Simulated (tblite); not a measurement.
**Geometry relaxation of Si$_{2}$H$_{2}$O$_{2}$F$_{4}$ (part 1 of 2)**

System: Si$_{2}$H$_{2}$O$_{2}$F$_{4}$, SMILES O[SiH](F)O[Si](F)(F)F.
Method: GFN2-xTB geometry optimisation, gas phase (tblite 0.8.0).

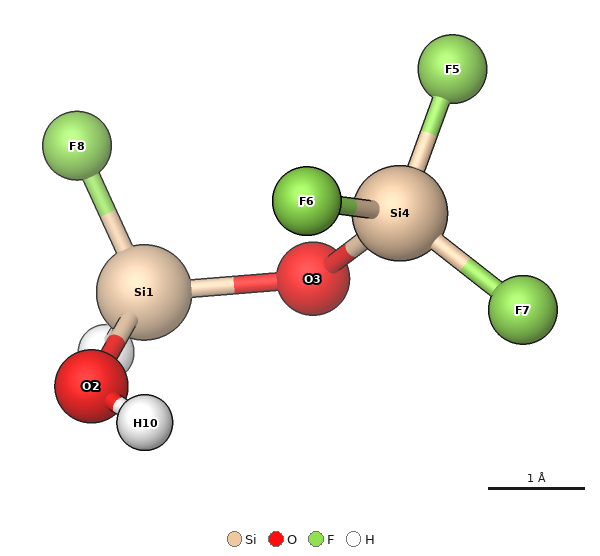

The structure as given in the input (ball-and-stick view, seen at a tilt; atoms are numbered from 1 in the order of the input). Bond lengths as drawn: F–Si 1.66 to 1.70 Å, H–O 0.97 Å, H–Si 1.46 Å and O–Si 1.74 to 1.78 Å.

### Input file
```
{"job": {"kind": "relax", "xc": "GFN2-xTB", "basis": "xTB"}, "charge": 0, "multiplicity": 1}
Si    -0.808659    -1.026446     0.165567
O     -0.076478    -2.536591    -0.310655
O      0.069869     0.347371    -0.545904
Si     1.779710     0.680884    -0.249605
F      1.937104     1.976711     0.777123
F      2.500952    -0.642280     0.451286
F      2.538695     1.003826    -1.715992
F     -0.817352    -0.891953     1.856879
H     -2.187841    -0.996850    -0.314683
H      0.728129    -2.632475    -0.844136
```

The first line tells a small driver script what to run in tblite; the rest is the geometry in Å.

Machine: 1 CPU thread, shared host.

Command:
```bash
OMP_NUM_THREADS=1 python <driver script> task.json out
```

### Log
```
step      E/eV     max force
  0    -867.92928    3.656
  1    -868.65107    2.890
  2    -869.20693    4.335
  3    -869.41615    1.127
  4    -869.46291    0.539
  5    -869.48750    0.360
  6    -869.49608    0.369
  7    -869.53789    0.544
  8    -869.55490    0.406
  9    -869.56664    0.253
 10    -869.57093    0.177
 11    -869.57574    0.220
 12    -869.58159    0.236
 13    -869.58714    0.235
 14    -869.59042    0.152
 15    -869.59258    0.139
 16    -869.59499    0.178
 17    -869.59824    0.187
 18    -869.60103    0.163
 19    -869.60250    0.111
 20    -869.60357    0.106
 21    -869.60542    0.195
 22    -869.60884    0.276
 23    -869.61379    0.280
 24    -869.61775    0.203
 25    -869.61956    0.112
 26    -869.62040    0.105
 27    -869.62136    0.117
 28    -869.62312    0.164
 29    -869.62545    0.169
 30    -869.62732    0.104
 31    -869.62823    0.054
 32    -869.62858    0.072
 33    -869.62891    0.058
 34    -869.62966    0.057
 35    -869.63044    0.053
 36    -869.63089    0.038
 37    -869.63109    0.038
 38    -869.63135    0.045
 39    -869.63192    0.051
 40    -869.63243    0.043
 41    -869.63271    0.037
 42    -869.63286    0.053
 43    -869.63305    0.049
 44    -869.63340    0.076
 45    -869.63396    0.096
 46    -869.63467    0.114
 47    -869.63561    0.080
 48    -869.63001    0.743
 49    -869.63695    0.100
 50    -869.63779    0.085
 51    -869.62526    1.142
 52    -869.63941    0.128
 53    -869.64050    0.101
 54    -869.61678    1.438
 55    -869.64176    0.094
 56    -869.64272    0.062
 57    -869.61279    1.541
 58    -869.64393    0.045
 59    -869.64476    0.045
 60    -869.64410    0.508
 61    -869.64637    0.076
 62    -869.64679    0.106
 63    -869.64730    0.167
 64    -869.64759    0.126
 65    -869.64816    0.033
 66    -869.64828    0.034
 67    -869.64860    0.024
 68    -869.64874    0.020
 69    -869.64883    0.037
 70    -869.64889    0.049
 71    -869.64899    0.054
 72    -869.64908    0.043
 73    -869.64916    0.027
 74    -869.64922    0.016
 75    -869.64928    0.020
 76    -869.64936    0.033
 77    -869.64945    0.027
 78    -869.64954    0.032
 79    -869.64959    0.016
 80    -869.64963    0.020
 81    -869.64965    0.023
 82    -869.64968    0.021
 83    -869.64970    0.014
 84    -869.64971    0.006
```

### Trajectory as extended XYZ (Å, eV, eV/Å), 29 frames, from step=0 to step=84
```
10
Properties=species:S:1:pos:R:3:forces:R:3 step=0 energy=-867.92928
Si   -0.8087   -1.0264    0.1656    1.7220  -0.9460  -0.0520
O    -0.0765   -2.5366   -0.3107   -0.8570   2.6360   0.6800
O     0.0699    0.3474   -0.5459    2.8780  -1.3070   1.8380
Si    1.7797    0.6809   -0.2496   -1.6920  -0.0950  -0.4440
F     1.9371    1.9767    0.7771   -0.1610  -2.0300  -1.6560
F     2.5010   -0.6423    0.4513   -0.8960   1.9950  -1.1170
F     2.5387    1.0038   -1.7160   -1.2910  -0.5850   2.5600
F    -0.8174   -0.8920    1.8569    0.2120  -0.1600  -2.4700
H    -2.1878   -0.9969   -0.3147    0.6620   0.1630   0.1950
H     0.7281   -2.6325   -0.8441   -0.5770   0.3280   0.4660
10
Properties=species:S:1:pos:R:3:forces:R:3 step=3 energy=-869.41615
Si   -0.7485   -1.0340    0.1503    0.1620   0.2170  -0.6080
O    -0.0904   -2.4363   -0.2941   -0.4920   0.4140   0.4080
O     0.1687    0.2623   -0.4560    0.3000  -0.5790   0.5180
Si    1.7142    0.6724   -0.2607   -0.9900  -0.5350   0.0670
F     1.9287    1.8913    0.7047   -0.0540   0.1700   0.0200
F     2.4657   -0.5543    0.4003    0.2430   0.0090  -0.0600
F     2.4784    0.9779   -1.6055   -0.2050  -0.0250  -0.0010
F    -0.8025   -0.8999    1.7433    0.2110  -0.0180  -0.3010
H    -2.1362   -0.9847   -0.3025    0.5900   0.2490   0.0150
H     0.6859   -2.6126   -0.8099    0.2350   0.0980  -0.0580
10
Properties=species:S:1:pos:R:3:forces:R:3 step=6 energy=-869.49608
Si   -0.7428   -1.0223    0.1272   -0.0640  -0.1690   0.1040
O    -0.1001   -2.4222   -0.2833    0.0690  -0.2390  -0.0380
O     0.1724    0.2255   -0.4276   -0.0450   0.1310  -0.0790
Si    1.6853    0.6552   -0.2517    0.1960  -0.0410   0.1670
F     1.9211    1.8899    0.6956   -0.1520   0.0500  -0.0340
F     2.4807   -0.5491    0.3933    0.2370  -0.0790   0.0020
F     2.4551    0.9727   -1.5940   -0.2940  -0.0520  -0.0020
F    -0.7875   -0.9009    1.7164    0.1430   0.0110  -0.0100
H    -2.1032   -0.9646   -0.3057   -0.0530   0.2870  -0.2250
H     0.6831   -2.6019   -0.8005   -0.0370   0.1000   0.1150
10
Properties=species:S:1:pos:R:3:forces:R:3 step=9 energy=-869.56664
Si   -0.7486   -1.0491    0.1130   -0.0040   0.1170   0.0590
O    -0.1140   -2.4652   -0.2664    0.0360  -0.0220  -0.0590
O     0.1711    0.2103   -0.4107    0.1980  -0.1430   0.0660
Si    1.6882    0.6167   -0.1986    0.0110   0.0560  -0.0910
F     1.8699    1.9076    0.6838   -0.0510  -0.1060   0.0750
F     2.5664   -0.5663    0.3880   -0.0730   0.1720  -0.0220
F     2.3490    0.9528   -1.5906   -0.0290  -0.0390  -0.0970
F    -0.7304   -0.9003    1.6970   -0.0450  -0.0780   0.1660
H    -2.0777   -0.8572   -0.3753   -0.0620   0.1100  -0.1200
H     0.6903   -2.5671   -0.7704    0.0220  -0.0670   0.0230
10
Properties=species:S:1:pos:R:3:forces:R:3 step=12 energy=-869.58159
Si   -0.7518   -1.0464    0.1210   -0.1050  -0.1910   0.0470
O    -0.1165   -2.4696   -0.2692   -0.1270   0.1960   0.0350
O     0.1912    0.1875   -0.4002   -0.1140  -0.0540  -0.0190
Si    1.6945    0.6204   -0.2026    0.0390   0.0500  -0.0730
F     1.8535    1.8988    0.6943    0.0020   0.0620   0.1170
F     2.5766   -0.5488    0.3863    0.1220  -0.0150   0.0650
F     2.3261    0.9448   -1.6069    0.0540   0.0370  -0.1770
F    -0.7276   -0.9124    1.7127   -0.0880  -0.0860  -0.0770
H    -2.0773   -0.8216   -0.4036    0.2240   0.0330   0.0480
H     0.6955   -2.5706   -0.7619   -0.0070  -0.0340   0.0340
10
Properties=species:S:1:pos:R:3:forces:R:3 step=15 energy=-869.59258
Si   -0.7612   -1.0536    0.1320    0.0860   0.0400  -0.0220
O    -0.1267   -2.4645   -0.2723   -0.0510  -0.1280  -0.0180
O     0.2033    0.1627   -0.3912   -0.0080   0.0910  -0.0220
Si    1.7010    0.6269   -0.2132    0.0070  -0.0240  -0.0050
F     1.8384    1.8930    0.7121    0.0180  -0.0400  -0.0560
F     2.5982   -0.5293    0.3891    0.0830   0.0820  -0.0210
F     2.3085    0.9411   -1.6355   -0.0060   0.0380   0.0450
F    -0.7360   -0.9334    1.7213   -0.1150  -0.0650   0.0070
H    -2.0567   -0.7847   -0.4252    0.0320   0.0090   0.0390
H     0.6953   -2.5761   -0.7471   -0.0450  -0.0020   0.0520
10
Properties=species:S:1:pos:R:3:forces:R:3 step=18 energy=-869.60103
Si   -0.7544   -1.0585    0.1352    0.0490   0.0890  -0.0240
O    -0.1499   -2.4795   -0.2753    0.0220  -0.0800  -0.0210
O     0.2079    0.1599   -0.3878    0.1020  -0.0250   0.0560
Si    1.7073    0.6266   -0.2216   -0.0110  -0.0010   0.0240
F     1.8303    1.8845    0.7161    0.0310   0.0120  -0.0600
F     2.6372   -0.5000    0.3878    0.0150   0.0540  -0.0630
F     2.2934    0.9472   -1.6515    0.0010   0.0320   0.0650
F    -0.7659   -0.9641    1.7248   -0.0440  -0.0220   0.0370
H    -2.0286   -0.7525   -0.4332   -0.1600   0.0090  -0.0290
H     0.6869   -2.5814   -0.7246   -0.0050  -0.0680   0.0160
10
Properties=species:S:1:pos:R:3:forces:R:3 step=21 energy=-869.60542
Si   -0.7512   -1.0558    0.1348   -0.1540  -0.1180  -0.0180
O    -0.1606   -2.4878   -0.2783   -0.0310   0.1090   0.0260
O     0.2194    0.1546   -0.3801   -0.0360  -0.0530   0.0380
Si    1.7130    0.6309   -0.2255    0.0640   0.0360   0.0280
F     1.8334    1.8848    0.7128    0.0280   0.1250   0.0120
F     2.6568   -0.4806    0.3803    0.0840  -0.0650  -0.0100
F     2.2926    0.9566   -1.6539    0.0190   0.0520  -0.0310
F    -0.7893   -0.9821    1.7285    0.0000   0.0050  -0.0860
H    -2.0326   -0.7420   -0.4353    0.0280  -0.0230   0.0330
H     0.6826   -2.5965   -0.7135   -0.0030  -0.0670   0.0100
10
Properties=species:S:1:pos:R:3:forces:R:3 step=24 energy=-869.61775
Si   -0.7725   -1.0643    0.1229   -0.1030  -0.1220   0.0090
O    -0.1988   -2.5043   -0.2847   -0.0440   0.0480  -0.0390
O     0.2614    0.1167   -0.3333   -0.0450  -0.0080   0.0460
Si    1.7411    0.6459   -0.2209    0.0760   0.0120   0.0070
F     1.8469    1.9186    0.6951   -0.0010   0.0680   0.0280
F     2.7518   -0.4289    0.3447    0.0060  -0.0420   0.0170
F     2.2794    1.0002   -1.6590   -0.0210   0.0370  -0.0500
F    -0.8601   -1.0397    1.7173    0.0180   0.0660  -0.0730
H    -2.0486   -0.7000   -0.4453    0.1890  -0.0670   0.0290
H     0.6635   -2.6621   -0.6670   -0.0740   0.0080   0.0270
10
Properties=species:S:1:pos:R:3:forces:R:3 step=27 energy=-869.62136
Si   -0.7785   -1.0734    0.1211    0.1020   0.0520   0.0220
O    -0.2172   -2.5120   -0.2906   -0.0400  -0.0820  -0.0630
O     0.2730    0.1027   -0.3140    0.0690  -0.0030   0.0530
Si    1.7507    0.6478   -0.2187   -0.0240   0.0170   0.0020
F     1.8438    1.9274    0.6930    0.0090  -0.0080  -0.0160
F     2.7826   -0.4139    0.3372   -0.0420   0.0050  -0.0070
F     2.2627    1.0111   -1.6660   -0.0270   0.0150   0.0160
F    -0.8752   -1.0516    1.7114    0.0010   0.0560   0.0600
H    -2.0307   -0.6819   -0.4548   -0.0370  -0.0320  -0.0620
H     0.6530   -2.6741   -0.6487   -0.0110  -0.0190  -0.0050
10
Properties=species:S:1:pos:R:3:forces:R:3 step=30 energy=-869.62732
Si   -0.7762   -1.0869    0.1228    0.0710   0.0730   0.0220
O    -0.2668   -2.5372   -0.3208    0.0580   0.0190  -0.0360
O     0.3130    0.0709   -0.2570    0.0270  -0.0160  -0.0100
Si    1.7734    0.6633   -0.2148   -0.0690  -0.0190   0.0060
F     1.8473    1.9521    0.6851    0.0360  -0.0170  -0.0100
F     2.8299   -0.3854    0.3183    0.0010   0.0370  -0.0110
F     2.2305    1.0438   -1.6763   -0.0150  -0.0050   0.0430
F    -0.9089   -1.0566    1.7112    0.0180  -0.0050   0.0390
H    -2.0041   -0.6685   -0.4832   -0.0730  -0.0150  -0.0620
H     0.6260   -2.7132   -0.6154   -0.0540  -0.0520   0.0190
10
Properties=species:S:1:pos:R:3:forces:R:3 step=33 energy=-869.62891
Si   -0.7768   -1.0866    0.1228   -0.0450   0.0030   0.0000
O    -0.2801   -2.5389   -0.3313   -0.0050   0.0390  -0.0090
O     0.3295    0.0571   -0.2374   -0.0370   0.0260  -0.0300
Si    1.7793    0.6701   -0.2132    0.0220  -0.0060   0.0040
F     1.8562    1.9630    0.6798    0.0170  -0.0100   0.0120
F     2.8494   -0.3703    0.3077    0.0180   0.0250   0.0060
F     2.2253    1.0590   -1.6754   -0.0280  -0.0080   0.0140
F    -0.9255   -1.0636    1.7113    0.0300  -0.0030  -0.0040
H    -2.0072   -0.6689   -0.4918    0.0490  -0.0300  -0.0100
H     0.6141   -2.7387   -0.6026   -0.0200  -0.0350   0.0150
10
Properties=species:S:1:pos:R:3:forces:R:3 step=36 energy=-869.63089
Si   -0.7796   -1.0872    0.1262    0.0120  -0.0080  -0.0350
O    -0.3104   -2.5389   -0.3530    0.0030  -0.0220  -0.0050
O     0.3502    0.0390   -0.2106   -0.0040   0.0350   0.0110
Si    1.7897    0.6756   -0.2091    0.0090   0.0240  -0.0050
F     1.8659    1.9721    0.6786   -0.0020  -0.0030   0.0320
F     2.8958   -0.3338    0.2950   -0.0010  -0.0070   0.0080
F     2.1942    1.0777   -1.6789   -0.0070  -0.0100  -0.0210
F    -0.9428   -1.0795    1.7135    0.0280   0.0060  -0.0190
H    -1.9863   -0.6598   -0.5213   -0.0190  -0.0010   0.0080
H     0.5874   -2.7829   -0.5706   -0.0190  -0.0130   0.0280
10
Properties=species:S:1:pos:R:3:forces:R:3 step=39 energy=-869.63192
Si   -0.7763   -1.0867    0.1220    0.0200   0.0310   0.0060
O    -0.3203   -2.5399   -0.3635   -0.0050  -0.0030   0.0000
O     0.3506    0.0466   -0.2038    0.0160   0.0010   0.0070
Si    1.7926    0.6800   -0.2052   -0.0340  -0.0080   0.0020
F     1.8725    1.9753    0.6842    0.0030  -0.0100   0.0220
F     2.9008   -0.3302    0.2950   -0.0240   0.0150  -0.0070
F     2.1826    1.0804   -1.6792    0.0180  -0.0010  -0.0230
F    -0.9317   -1.0721    1.7113    0.0170  -0.0150  -0.0460
H    -1.9831   -0.6704   -0.5309   -0.0310   0.0180   0.0120
H     0.5766   -2.8008   -0.5601    0.0200  -0.0270   0.0260
```

The GFN2-xTB geometry optimisation behind this (10 atoms in its input) needed 2 s of wall time on one thread of Arm Neoverse V1. The machine was shared, so the time is rough.
